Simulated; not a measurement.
# H5NO3Si: what the fields show

```yaml
atoms:
  - { symbol: Si, position_ang: [-0.3084, -0.1142, 0.0250] }
  - { symbol: N, position_ang: [1.4596, 0.0755, -0.1501] }
  - { symbol: O, position_ang: [-0.7395, -0.6209, -1.5088] }
  - { symbol: H, position_ang: [0.1443, -0.6788, -1.9215] }
  - { symbol: O, position_ang: [-1.0963, 1.3058, 0.4251] }
  - { symbol: O, position_ang: [-0.6491, -1.2801, 1.1644] }
  - { symbol: H, position_ang: [2.0372, -0.4774, 0.4960] }
  - { symbol: H, position_ang: [1.8153, 1.0359, -0.1839] }
  - { symbol: H, position_ang: [-1.6104, 1.6729, -0.3190] }
  - { symbol: H, position_ang: [-1.0524, -0.9188, 1.9729] }
```

Not at a stationary point (largest force 1.1 eV/Å).

These are results of RKS PBE-D4/def2-SVP, not measurements.

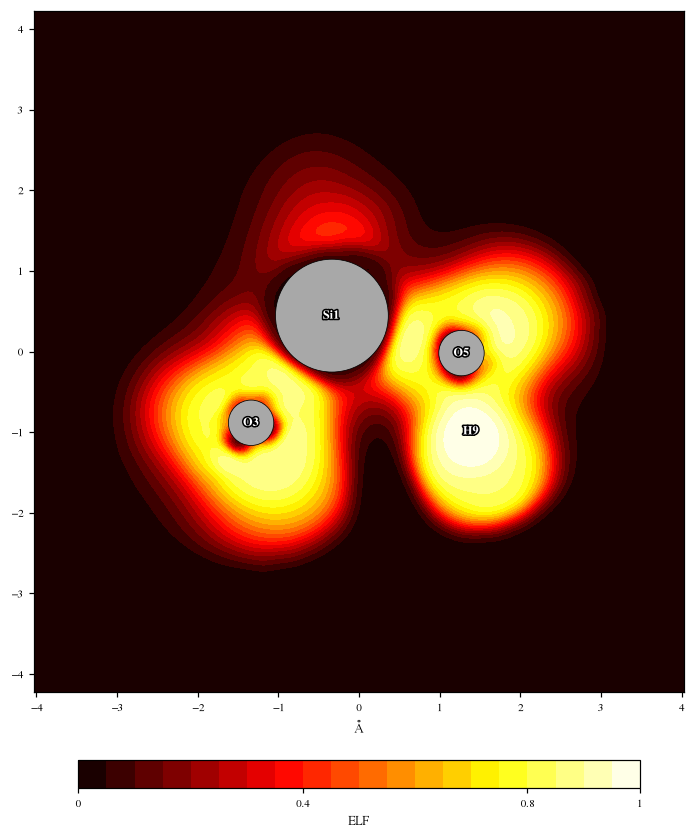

Figure 1. Electron localisation function on the plane of atoms Si1, O5 and H9. Grey discs cover the atomic cores.

Q: Describe what can be read from this map.

A: The plane passes through Si, O and H nuclei. Si–O (1.67 Å): the ELF peaks at about 0.85 between the atoms, as expected for a shared but strongly polarised pair. O–H (0.98 Å): the ELF climbs to about 1 towards the hydrogen, as it does in any bond to H; an ordinary covalent bond to hydrogen. The ELF also peaks beside O3 and O5, away from the bonds: lone-pair regions.

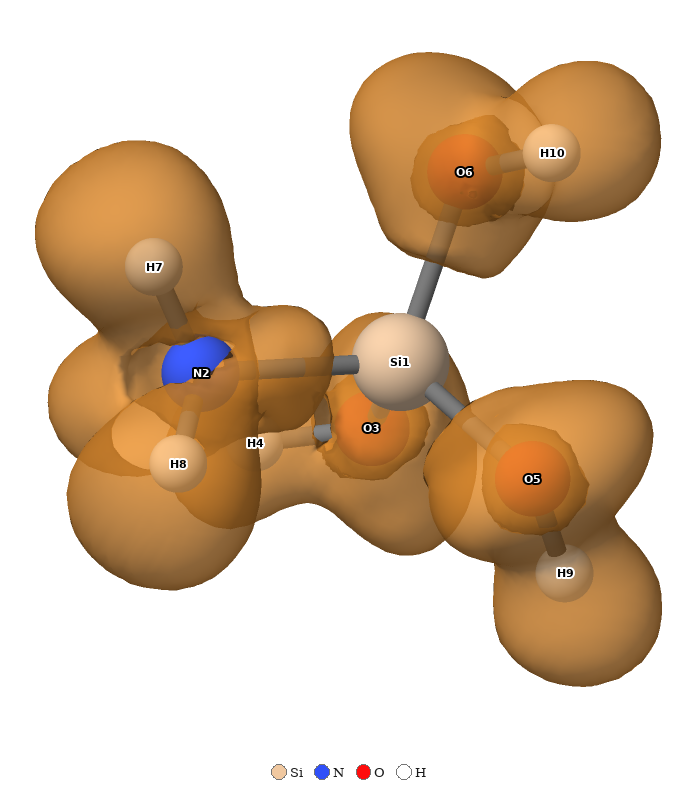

Figure 2. Isosurface of the electron localisation function at 0.75 (orange), seen at a tilt. Core shells and regions of very low density are left out.

Q: Describe the localisation domains.

A: At this value the surface marks out one joined region spread over several atoms (H, N), in which their bonds and any lone pairs are merged and three joined regions spread over several atoms (H, O), in which their bonds and any lone pairs are merged. Profiles from the grid: Si–N (1.79 Å): the ELF peaks at about 0.90 between the atoms; a shared but strongly polarised pair.

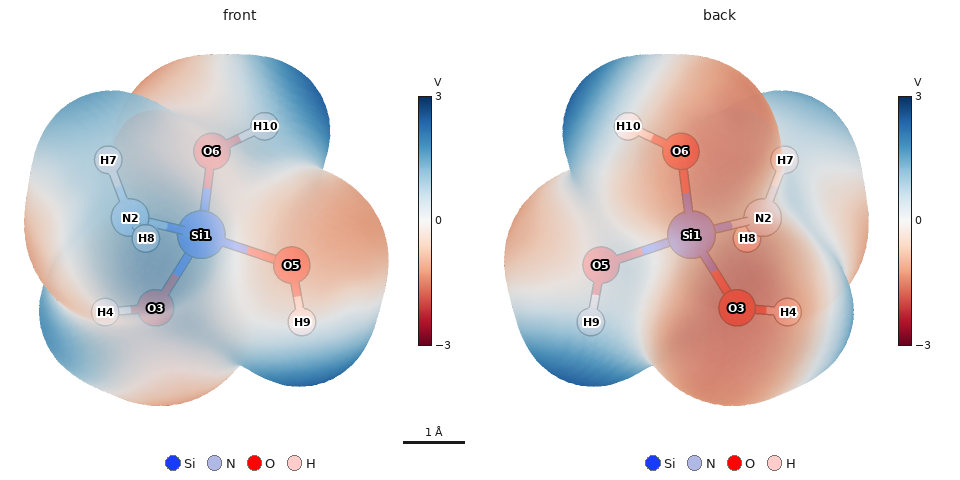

Figure 3. The molecular electrostatic potential painted on the density surface at 0.002 e/bohr³, seen from the front and from behind; the colour scale runs from red (negative) to blue (positive).

Q: Describe the electrostatic potential map.

A: The most negative region (about −1.7 V, or −39 kcal/mol for a unit charge) lies over O3, the most positive (about +2.3 V, or +53 kcal/mol for a unit charge) over H9 and H10. O3 is a likely acceptor of a hydrogen bond.

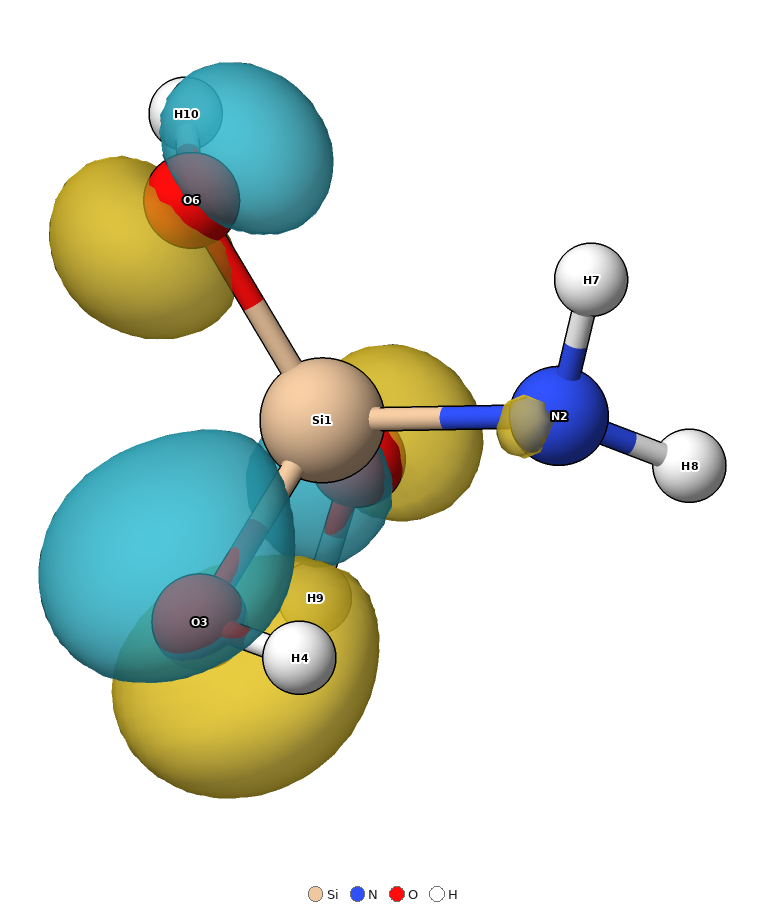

Figure 4. The HOMO−1 at ±0.15 Å⁻³ᐟ² (yellow and cyan are the two phases), seen at an oblique angle.

Q: Where does this orbital lie, and at what energy?

A: It lies mainly on O3 (about 55 %), O6 (about 15 %) and O5 (about 10 %). Its energy is −6.91 eV.

The PBE-D4/def2-SVP relaxation behind this (10 atoms in its input) took 11 s of wall time on 2 threads of Intel Xeon 6985P-C (Granite Rapids), with a peak memory of 0.16 GiB. Command: `dft run input.yaml --threads 2 --pin off --max-ram 3072MiB --backend cpu --events-out ev --progress --plain --runs-dir out`. The host was shared, and the program was a development build.
